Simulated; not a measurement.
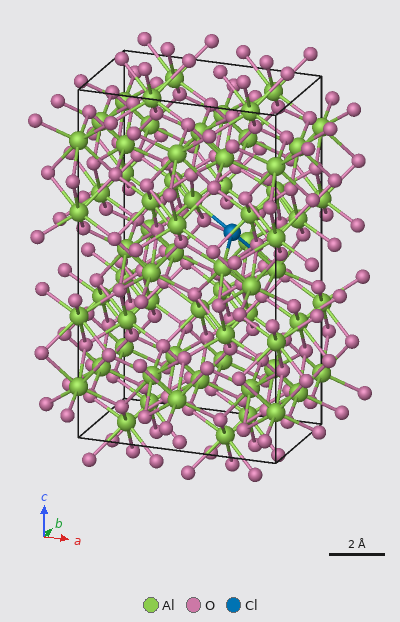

Fig. 1: The input geometry (ball-and-stick view of the cell of the calculation, seen slightly off an axis; bonded neighbours outside the cell are drawn too). Near neighbours in the crystal (not all of them lie inside the picture): Al has 6 O at 1.82 to 2.06 Å; Al has 1 Cl at 2.14 to 2.26 Å and 5 O at 1.77 to 2.06 Å; O has 4 Al at 1.77 to 2.06 Å; Cl has 4 Al at 2.14 to 2.26 Å.

Single-point calculation of Al₄₈O₇₁Cl (charge +2) (part 1 of 2)

System: Al₄₈O₇₁Cl (defect cell, 120 atoms in the cell, total charge +2).
Method: DFT, r2SCAN, PAW, plane waves.

## Log
```
Pseudopotentials: kind: paw
Functional definition: r2SCAN
  parameter k0 = 0.174
  parameter k1 = 0.065
  parameter a1 = 4.9479
  exchange = r2scan_x(k0 = k0, k1 = k1, a1 = a1)
  correlation = r2scan_c
Crystal: 120 atoms, lattice volume = 1027.400 Å³
Basis set: ecut = 500 eV, 26177 PW (Γ), exchange–correlation on 288×288×384 points (64 copies of the dense FFT grid, shifted against one another)
Bands: 408, of which v1, the nominal top of the filled ones, is band 288 counted from 1 (287 counted from 0)
Symmetry: 1 space group operations
k-points: 1
Non-local potential: Al, projectors of the file, l = 0: 2, l = 1: 2, l = 2: 1
Non-local potential: O, projectors of the file, l = 0: 2, l = 1: 2, l = 2: 1
Non-local potential: Cl, projectors of the file, l = 0: 2, l = 1: 2, l = 2: 2
PAW form: soft (Blöchl's): semilocal exchange-correlation on the pseudo side does not see the compensation charge
PAW frozen core: Al, regenerated for the run's functional (the file was generated under x = pbe(κ = 0.804, μ = 0.2195149727645171), c = pbe(β = 0.06672455060314922))
PAW frozen core: O, regenerated for the run's functional (the file was generated under x = pbe(κ = 0.804, μ = 0.2195149727645171), c = pbe(β = 0.06672455060314922))
PAW frozen core: Cl, regenerated for the run's functional (the file was generated under x = pbe(κ = 0.804, μ = 0.2195149727645171), c = pbe(β = 0.06672455060314922))
PAW one-centre angular grid: Al, 302 points (default); XC on 160 Gauss nodes
PAW one-centre angular grid: O, 302 points (default); XC on 160 Gauss nodes
PAW one-centre angular grid: Cl, 302 points (default); XC on 160 Gauss nodes
Initial density: superposition of atomic densities (chi_scale 0.1, normalization cell, long waves kept (reshape's long-wave potential 0.05 eV rms))
Starting moments: Σ|m| = 1 μB on 5 of 120 sites
Initial wavefunctions: pseudopotential atomic-orbital guess
Functional: x = r2scan, c = r2scan; τ floored in thin density (d = 2e-4 eV/Å³)
SCF iter   1: F=—  HF=-67647.719829 eV  |F-HF|=—  |Δ(HF+E_count)|=         —  Δρ=6.74e-2 (↑6.72e-2 ↓6.74e-2)  dr2=1.85e2  dr2_τ=5.73e0  dr2_m=1.75e-1  M=1.000 μB ∫|m|=1.068 μB  β_m=0.30  ethr=3.10e-3  ⟨swp⟩=6.5  Hψ=3675  notcnv=0  defer=123
preconditioner: auto → Resta (q_TF=auto, 2.477 Å⁻¹)  ε∞=3.0  [insulator: Δε(μ)=0.174 eV  Ē_g=19.657 eV  σ=0.010 eV  W_gap=1.00  n_scr=262 (ndim 8)  ℏωp=27.8 eV  f_vac=0.000  D(μ)=0.03/eV (n_scr^D=0)  ε∞_Penn≈3.0]
spin=Collinear: Resta preconditioning applied to the charge; magnetization (m = ρ↑ − ρ↓) channel mixes plain (no charge-response kernel on spin).
SCF iter   2: F=—  HF=-67618.274983 eV  |F-HF|=—  |Δ(HF+E_count)|=    2.94e1  Δρ=3.37e-2 (↑3.37e-2 ↓3.34e-2)  dr2=4.70e1  dr2_τ=6.01e-1  dr2_m=3.49e-2  M=0.376 μB ∫|m|=0.465 μB  β_m=0.30  ethr=3.10e-3  ⟨swp⟩=3.0  Hψ=1543  notcnv=0  defer=226  κ⁻¹=1.0e0(r=1)
preconditioner: auto → Kerker (q_TF=auto, 2.477 Å⁻¹)  [metal: Δε(μ)=0.014 eV  Ē_g=19.171 eV  σ=0.010 eV  W_gap=0.33  n_scr=262 (ndim 8)  ℏωp=27.8 eV  f_vac=0.000  D(μ)=49.45/eV (n_scr^D=450)]
spin=Collinear: Kerker preconditioning applied to the charge; magnetization (m = ρ↑ − ρ↓) channel mixes plain (no charge-response kernel on spin).
SCF iter   3: F=—  HF=-67616.331390 eV  |F-HF|=—  |Δ(HF+E_count)|=    1.94e0  Δρ=1.84e-2 (↑1.80e-2 ↓1.84e-2)  dr2=7.78e0  dr2_τ=3.07e-1  dr2_m=2.75e-2  M=0.163 μB ∫|m|=0.340 μB  β_m=0.30  ethr=3.10e-3  ⟨swp⟩=3.5  Hψ=1460  notcnv=0  defer=228  κ⁻¹=1.8e-2(r=2)
SCF iter   4: F=—  HF=-67617.142422 eV  |F-HF|=—  |Δ(HF+E_count)|=   8.11e-1  Δρ=8.88e-3 (↑8.66e-3 ↓8.88e-3)  dr2=1.79e0  dr2_τ=4.91e-2  dr2_m=1.46e-2  M=0.238 μB ∫|m|=0.363 μB  β_m=0.30  ethr=1.35e-3  ⟨swp⟩=2.5  Hψ=1169  notcnv=0  defer=228  κ⁻¹=5.1e-3(r=3)
SCF iter   5: F=—  HF=-67617.136005 eV  |F-HF|=—  |Δ(HF+E_count)|=   6.42e-3  Δρ=2.10e-3 (↑1.99e-3 ↓2.10e-3)  dr2=3.93e-1  dr2_τ=3.84e-3  dr2_m=8.31e-3  M=0.320 μB ∫|m|=0.383 μB  β_m=0.30  ethr=3.11e-4  ⟨swp⟩=2.5  Hψ=1039  notcnv=0  defer=228  κ⁻¹=1.4e-4(r=4)
SCF iter   6: F=—  HF=-67617.121186 eV  |F-HF|=—  |Δ(HF+E_count)|=   1.48e-2  Δρ=1.50e-3 (↑1.44e-3 ↓1.50e-3)  dr2=3.05e-1  dr2_τ=1.11e-3  dr2_m=5.57e-3  M=0.414 μB ∫|m|=0.461 μB  β_m=0.30  ethr=6.84e-5  ⟨swp⟩=2.0  Hψ=952  notcnv=0  defer=228  κ⁻¹=2.9e-5(r=5)
SCF iter   7: F=—  HF=-67617.089048 eV  |F-HF|=—  |Δ(HF+E_count)|=   3.21e-2  Δρ=1.34e-3 (↑1.01e-3 ↓1.34e-3)  dr2=9.16e-2  dr2_τ=9.21e-4  dr2_m=3.57e-3  M=0.489 μB ∫|m|=0.525 μB  β_m=1.20  ethr=5.30e-5  ⟨swp⟩=4.5  Hψ=1180  notcnv=0  defer=228
Mixer restart at iter 7: flushing history
spin-set hold released at iteration 7 (site moments contracting): the magnetisation degrees of freedom join the quasi-Newton model from the next iteration; the mixer history was flushed
SCF iter   8: F=—  HF=-67617.084561 eV  |F-HF|=—  |Δ(HF+E_count)|=   4.49e-3  Δρ=8.71e-4 (↑7.12e-4 ↓8.71e-4)  dr2=7.67e-2  dr2_τ=4.69e-4  dr2_m=1.39e-3  M=0.708 μB ∫|m|=0.749 μB  β_m=0.46  ethr=1.59e-5  ⟨swp⟩=2.0  Hψ=1386  notcnv=0  defer=228  κ⁻¹=1.0e0(r=1)
preconditioner: auto → Resta (q_TF=auto, 2.477 Å⁻¹)  ε∞=3.2  [insulator: Δε(μ)=0.035 eV  Ē_g=18.767 eV  σ=0.010 eV  W_gap=0.71  n_scr=262 (ndim 8)  ℏωp=27.8 eV  f_vac=0.000  D(μ)=25.63/eV (n_scr^D=182)  ε∞_Penn≈3.2]
spin=Collinear: Resta preconditioning applied to the charge; magnetization (m = ρ↑ − ρ↓) channel mixes plain (no charge-response kernel on spin).
SCF iter   9: F=—  HF=-67617.071252 eV  |F-HF|=—  |Δ(HF+E_count)|=   1.33e-2  Δρ=6.80e-4 (↑5.39e-4 ↓6.80e-4)  dr2=1.34e-2  dr2_τ=1.81e-4  dr2_m=1.88e-3  M=0.888 μB ∫|m|=1.001 μB  β_m=1.20  ethr=1.33e-5  ⟨swp⟩=3.5  Hψ=1048  notcnv=0  defer=228  κ⁻¹=9.3e-2(r=2)
SCF iter  10: F=—  HF=-67617.072708 eV  |F-HF|=—  |Δ(HF+E_count)|=   1.46e-3  Δρ=3.80e-4 (↑3.80e-4 ↓3.54e-4)  dr2=3.52e-3  dr2_τ=6.19e-5  dr2_m=1.24e-4  M=0.881 μB ∫|m|=0.984 μB  β_m=1.20  ethr=2.33e-6  ⟨swp⟩=3.0  Hψ=1041  notcnv=0  defer=228  κ⁻¹=3.7e-2(r=3)
SCF iter  11: F=—  HF=-67617.072314 eV  |F-HF|=—  |Δ(HF+E_count)|=   3.95e-4  Δρ=1.90e-4 (↑1.90e-4 ↓1.78e-4)  dr2=1.56e-3  dr2_τ=2.82e-5  dr2_m=1.01e-5  M=0.922 μB ∫|m|=1.041 μB  β_m=1.20  ethr=6.13e-7  ⟨swp⟩=2.5  Hψ=1153  notcnv=0  defer=228  κ⁻¹=2.3e-2(r=4)
SCF iter  12: F=—  HF=-67617.072657 eV  |F-HF|=—  |Δ(HF+E_count)|=   3.44e-4  Δρ=1.10e-4 (↑9.60e-5 ↓1.10e-4)  dr2=2.63e-4  dr2_τ=4.75e-6  dr2_m=5.07e-6  M=0.935 μB ∫|m|=1.068 μB  β_m=1.20  ethr=2.71e-7  ⟨swp⟩=2.0  Hψ=949  notcnv=0  defer=228  κ⁻¹=3.1e-3(r=5)
SCF iter  13: F=—  HF=-67617.072567 eV  |F-HF|=—  |Δ(HF+E_count)|=   9.07e-5  Δρ=4.36e-5 (↑4.36e-5 ↓4.00e-5)  dr2=4.37e-5  dr2_τ=8.69e-7  dr2_m=1.43e-6  M=0.939 μB ∫|m|=1.074 μB  β_m=1.20  ethr=4.57e-8  ⟨swp⟩=2.0  Hψ=1089  notcnv=0  defer=228  κ⁻¹=7.2e-4(r=6)
SCF iter  14: F=—  HF=-67617.075015 eV  |F-HF|=—  |Δ(HF+E_count)|=   2.45e-3  Δρ=1.69e-5 (↑1.68e-5 ↓1.69e-5)  dr2=7.00e-6  dr2_τ=1.87e-7  dr2_m=1.26e-7  M=0.943 μB ∫|m|=1.081 μB  β_m=1.20  ethr=7.60e-9  ⟨swp⟩=2.0  Hψ=1249  notcnv=0  defer=228  κ⁻¹=1.6e-4(r=7)
SCF iter  15: F=—  HF=-67617.075016 eV  |F-HF|=—  |Δ(HF+E_count)|=   9.85e-7  Δρ=1.02e-5 (↑1.02e-5 ↓9.89e-6)  dr2=2.00e-6  dr2_τ=6.26e-8  dr2_m=1.77e-8  M=0.943 μB ∫|m|=1.082 μB  β_m=1.20  ethr=1.22e-9  ⟨swp⟩=2.5  Hψ=1050  notcnv=0  defer=228  κ⁻¹=2.0e-5(r=8)
SCF iter  16: F=—  HF=-67617.075016 eV  |F-HF|=—  |Δ(HF+E_count)|=   3.55e-8  Δρ=4.89e-6 (↑4.23e-6 ↓4.89e-6)  dr2=4.63e-7  dr2_τ=1.20e-8  dr2_m=1.33e-8  M=0.943 μB ∫|m|=1.082 μB  β_m=1.20  ethr=3.49e-10  ⟨swp⟩=2.0  Hψ=1143  notcnv=0  defer=228  κ⁻¹=5.3e-6(r=8)
SCF iter  17: F=—  HF=-67617.075016 eV  |F-HF|=—  |Δ(HF+E_count)|=   8.62e-8  Δρ=1.62e-6 (↑1.62e-6 ↓1.54e-6)  dr2=4.72e-8  dr2_τ=1.54e-9  dr2_m=3.77e-9  M=0.944 μB ∫|m|=1.083 μB  β_m=1.20  ethr=1.74e-11  ⟨swp⟩=17.0  Hψ=6313  notcnv=0  κ⁻¹=9.5e-6(r=8)
SCF iter  18: F=-67617.075016 eV  HF=-67617.075016 eV  |F-HF|=4.80e-10  |Δ(HF+E_count)|=   2.54e-8  Δρ=7.20e-7 (↑7.16e-7 ↓7.20e-7)  dr2=1.23e-8  dr2_τ=3.21e-10  dr2_m=1.95e-10  M=0.943 μB ∫|m|=1.082 μB  ethr=8.20e-12  ⟨swp⟩=2.0  Hψ=1399  notcnv=0
SCF 1 converged in 18 iterations: F = -67617.075016 eV  dr2 = 1.23e-8
  greatest PAW one-centre occupation: 0.948 electrons in one spin orbital (limit 2), on the Cl atom at site 119 (counted from 0), in its partial waves of l = 0
```

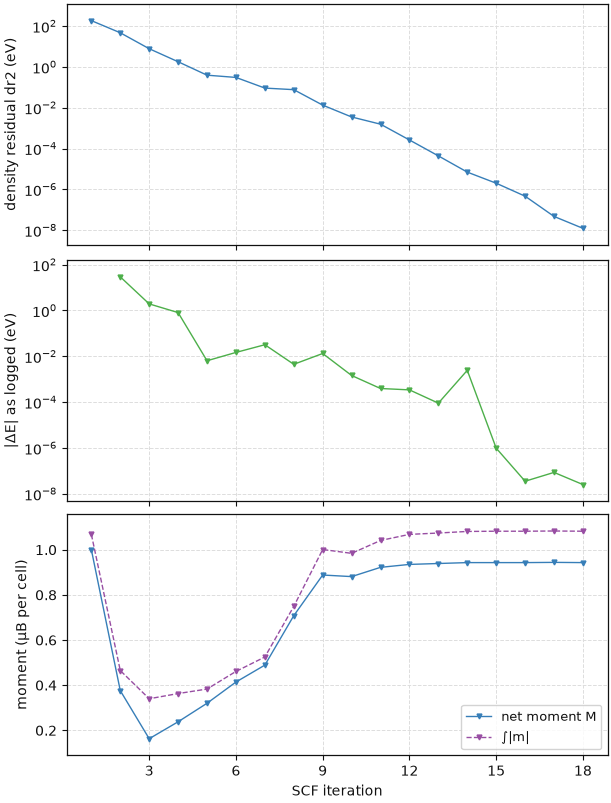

Fig. 2: Convergence of the self-consistent field: density residual dr2, size of the energy change and magnetic moment against the SCF iteration. The residual falls at every step. The net moment goes from 1.0 to 0.9 μB per cell, with excursions between 0.2 and 1.0 on the way.

```
this state was not tested for a lower state beside it, because the mixer in use, unlike msr1, does not test its closes by its own steps (another_mixer; see scf.mixing.algorithm and scf.lower_state_search)
NSCF: frozen V_eff on 1 k-points
SCF converged after 18 iterations
Magnetization: 0.9434 μB (287.9717 up, 287.0283 down)
Absolute magnetization: 1.0834 μB (∫|ρ↑−ρ↓|, with the PAW one-centre terms)
Spin contamination: 0.0006 ħ² per cell (⟨S²⟩ above its minimum at these occupations)
Per-site moments (μB) at R_I (Å): [(-0.0002170672354861444, 0.7639642985150847), (-0.000245091180617743, 0.7638263315843395), (-0.00020787427478081392, 0.7653081639576547), (-0.00023003083642552193, 0.7647311703491704), (-0.0002488670654712776, 0.7625443989139638), (-0.0002577375346538129, 0.7641716899069313), (-0.00022612819287676805, 0.7667004512346571), (-0.00021297084876368508, 0.7653382943400
Free energy (F): -67617.075016 eV
Harris-Foulkes:  -67617.075016 eV  (|F-HF|=4.80e-10)
Internal energy: -67617.071037 eV  (E = F + TS)
E sigma→0 (E₀):  -67617.073026 eV
Entropy (-TS):   -0.003980 eV (-0.033 meV/atom)
Fermi energy:    7.295234 eV
--- Per-component energies (eV) ---
  E_band       = 414.056366
  E_kinetic    = 14264.197687
  E_local      = -23694.163084  (includes V_loc(G=0)·N_el)
  E_nonlocal   = 3797.559015
  E_hartree    = 8835.338939
  E_xc         = -7227.555277
  E_vxc        = -9348.264277  (∫ρ·V_xc dr)
  E_paw        = -34780.627790  (= ΣΔE_a)
  E_vpaw       = -2841.236705  (= ΣTr[D̂ρ^β])
  E_aug_tail   = 0.073328  (compensation charges beyond the density's cutoff)
  E_vtau       = 565.217325  (kinetic-family band-sum trace: ∫τ·v_τ [+ j·A + Jᵃ·Aᵃ] dr)
  E_ewald      = -28806.604455
  E_core_change = -5.289398  (= ΣΔE_core)
  E_smearing   = -0.003980  (= −TS)
  E_closure    = 0.000000  (closes the sum)
  E_deformation_potential = 37.399589  (in the stress; not in F)
  Σ components = -67617.075016   (vs F -67617.075016, Δ=0.00e0)
--- Forces (eV/Å), atoms counted from 1 ---
  atom   1  Al    -0.00122783     0.00656781    -0.01028720
  atom   2  Al    -0.00200792     0.00812945    -0.00917110
  atom   3  Al     0.00604688     0.00763851    -0.01609572
  atom   4  Al    -0.00490631     0.01024772    -0.01653613
  atom   5  Al    -0.00436045    -0.00545756    -0.01890505
  atom   6  Al    -0.01236128     0.00029536    -0.01899206
  atom   7  Al    -0.00581917     0.00007769    -0.02474718
  atom   8  Al    -0.00366014    -0.00620289    -0.01982578
  atom   9  Al     0.00309450    -0.00295180     0.02314388
  atom  10  Al    -0.00436066     0.00954203     0.02865969
  atom  11  Al    -0.00956318     0.01253101     0.00473564
  atom  12  Al     0.00512091     0.00573542     0.02017471
  atom  13  Al     0.00035329    -0.00863031    -0.01055475
  atom  14  Al     0.00140090     0.00902362    -0.00413143
  atom  15  Al    -0.00177668    -0.03127770    -0.02362759
  atom  16  Al    -0.01090145     0.01780638    -0.01385497
  atom  17  Al     0.00256394    -0.00514539    -0.00334865
  atom  18  Al     0.00200272    -0.00975330    -0.00936176
  atom  19  Al     0.00828649    -0.01369474    -0.01626256
  atom  20  Al    -0.01184370    -0.00138657    -0.02995758
  atom  21  Al     0.00240073    -0.01041494     0.01583527
  atom  22  Al    -0.00215601    -0.00999026     0.01732024
  atom  23  Al     0.00020782    -0.00409493     0.02155561
  atom  24  Al     0.00990823    -0.00984126     0.02656909
  atom  25  Al     0.00582067     0.00792260     0.01006089
  atom  26  Al     0.02618803     0.01025715     0.01758459
  atom  27  Al    -0.01137391    -0.00524499     0.01324099
  atom  28  Al    -0.02890842    -0.01215171     0.01859836
  atom  29  Al     0.01007897    -0.00291765    -0.03078097
  atom  30  Al    -0.00585593     0.00808470    -0.02216705
  atom  31  Al    -0.00608666     0.00135394    -0.02095448
  atom  32  Al     0.00776421     0.00640625    -0.00596747
  atom  33  Al    -0.02171564    -0.01567967    -0.00648544
  atom  34  Al    -0.01776342     0.00778846    -0.00989538
  atom  35  Al     0.00393449     0.00198367    -0.01677350
  atom  36  Al     0.02167974     0.03790294     0.01073127
  atom  37  Al     0.00037589    -0.02396730     0.00461581
  atom  38  Al     0.00636811     0.00021943     0.02028913
  atom  39  Al     0.02278219    -0.00852166     0.01383170
  atom  40  Al     0.02513112     0.03674340    -0.00696629
  atom  41  Al     0.00390511    -0.00132678     0.01045132
  atom  42  Al     0.00676501     0.01322704     0.01148668
  atom  43  Al     0.00378542     0.00105538     0.01113910
  atom  44  Al     0.01286452     0.00368342     0.01393084
  atom  45  Al    -0.00983998    -0.00095039     0.01130096
  atom  46  Al    -0.00714036    -0.00094065     0.00336033
  atom  47  Al     0.01112921    -0.00704853     0.03273034
  atom  48  Al    -0.00566233    -0.00219424     0.01013555
  atom  49  O      0.04708952     0.01194703    -0.01227613
  atom  50  O      0.04590909     0.00217306     0.00052624
  atom  51  O      0.04145813     0.00118703     0.00325125
  atom  52  O      0.05234628    -0.01165104    -0.00631863
  atom  53  O      0.01536090    -0.04455042    -0.00521362
  atom  54  O      0.01951572    -0.03873948    -0.00144813
  atom  55  O      0.01348994    -0.04110314     0.00298484
  atom  56  O      0.01659931    -0.04237506     0.00062348
  atom  57  O     -0.01646552     0.02614441     0.00150348
  atom  58  O     -0.02056652     0.03486303    -0.00522519
  atom  59  O     -0.01393966     0.04840673    -0.01104155
  atom  60  O     -0.01949986     0.04181638    -0.01031205
  atom  61  O     -0.02575758    -0.03359688    -0.00007681
  atom  62  O     -0.02190844    -0.03397422     0.01144763
  atom  63  O     -0.03493348    -0.03456565    -0.00675527
  atom  64  O     -0.01834728    -0.03539856    -0.00329093
  atom  65  O     -0.04942558    -0.00727047     0.00294121
  atom  66  O     -0.04492735    -0.00804484     0.00024818
  atom  67  O     -0.04209634    -0.00427836    -0.00071383
  atom  68  O     -0.04352239    -0.00308049     0.00217628
  atom  69  O     -0.01482283    -0.02199039    -0.00020904
  atom  70  O     -0.03548027    -0.03406035    -0.00542561
  atom  71  O     -0.01875786    -0.03993842     0.00711756
  atom  72  O      0.02692116    -0.03975953    -0.01050579
  atom  73  O      0.03347316    -0.04361248    -0.00041118
  atom  74  O     -0.04344937     0.02460732     0.12463494
  atom  75  O      0.03593556    -0.01971673    -0.02450369
  atom  76  O     -0.02361464    -0.00006415     0.00033401
  atom  77  O     -0.07031074    -0.06941765     0.00871859
  atom  78  O     -0.03042035    -0.02302295    -0.01195913
  atom  79  O     -0.04607887     0.00048289    -0.01123619
  atom  80  O     -0.02041759    -0.03091184    -0.01054736
  atom  81  O     -0.02400618    -0.03516685     0.00903560
  atom  82  O     -0.01251693    -0.03702221    -0.00523373
  atom  83  O     -0.01242111    -0.04764615     0.00945167
  atom  84  O      0.02559346    -0.03964857     0.01113530
  atom  85  O     -0.02327506    -0.09938421    -0.00891593
  atom  86  O      0.00084198    -0.03557308     0.01477141
  atom  87  O      0.01033875    -0.01975960    -0.00118978
  atom  88  O      0.01545168     0.02937120     0.00220838
  atom  89  O      0.01658067     0.03978617     0.00484237
  atom  90  O      0.02827678     0.04187952    -0.00176028
  atom  91  O      0.01783444     0.03605699     0.00083239
  atom  92  O      0.08526100    -0.02835426    -0.02809719
  atom  93  O      0.01623719    -0.02044048     0.01968262
  atom  94  O      0.03103457    -0.01645250    -0.01698567
  atom  95  O      0.08292258     0.01218516    -0.03320256
  atom  96  O     -0.07092330     0.05522786     0.02962090
  atom  97  O     -0.03143810     0.02249790     0.01283640
  atom  98  O     -0.03258597     0.00110979    -0.02244564
  atom  99  O     -0.03281833     0.07437268     0.02433946
  atom 100  O      0.01669749     0.03663226     0.00114091
  atom 101  O      0.01981522     0.02874786    -0.00558477
  atom 102  O      0.06554817     0.05001282    -0.05810336
  atom 103  O      0.01313534     0.06722308    -0.00781126
  atom 104  O      0.05219466     0.01312945     0.00986368
  atom 105  O      0.02952715    -0.00054603    -0.00090336
  atom 106  O      0.04508162     0.00507715     0.00721377
  atom 107  O      0.04484473     0.00322645     0.00268143
  atom 108  O     -0.04754058     0.00618738     0.00924084
  atom 109  O      0.05025143    -0.03306212    -0.11915694
  atom 110  O     -0.05539962     0.00454201     0.00010045
  atom 111  O     -0.03860651     0.01376997     0.02692936
  atom 112  O      0.01404514     0.03160917     0.00593397
  atom 113  O      0.05382375     0.04118507     0.00211083
  atom 114  O      0.02912106     0.03128315    -0.00354716
  atom 115  O      0.01410677     0.07949006     0.05458428
  atom 116  O     -0.01668446     0.03880446     0.00052961
  atom 117  O     -0.00727013     0.04754807     0.01403954
  atom 118  O     -0.04009279     0.04108180     0.00087901
  atom 119  O     -0.02266676     0.03697455    -0.00498783
  atom 120  Cl    -0.02434237    -0.03092949     0.00912545
  max |Σ_I F_I| component: 7.36e-5 eV/Å
--- Charged-cell corrections in eV (Makov–Payne, q = +2.000 e, ε = 10.000) ---
  F (periodic)     = -67617.075016  (uncorrected; the corrections below are reported, never added to it)
  E_corr1          = +0.773591  (monopole, q²α_M/2εL)
  F Makov-Payne    = -67616.301425  (F + E_corr1; no measured alignment; for a localised charge, not one spread in a band: unchecked)
--- Band table (eV) ---
```

Timing: a run of the r2SCAN single point behind this (120 atoms in its input) took 13 s of wall time on one NVIDIA H100 GPU, with 4 threads of AMD EPYC 7R13. Launch command: `dft run in.yaml --threads 4 --pin off --max-ram 42750MiB --runs-dir r --events-out ev --progress --plain --backend cuda --devices 0, --max-vram 37GiB`. The host was shared, so the time is rough. The program was a development build.
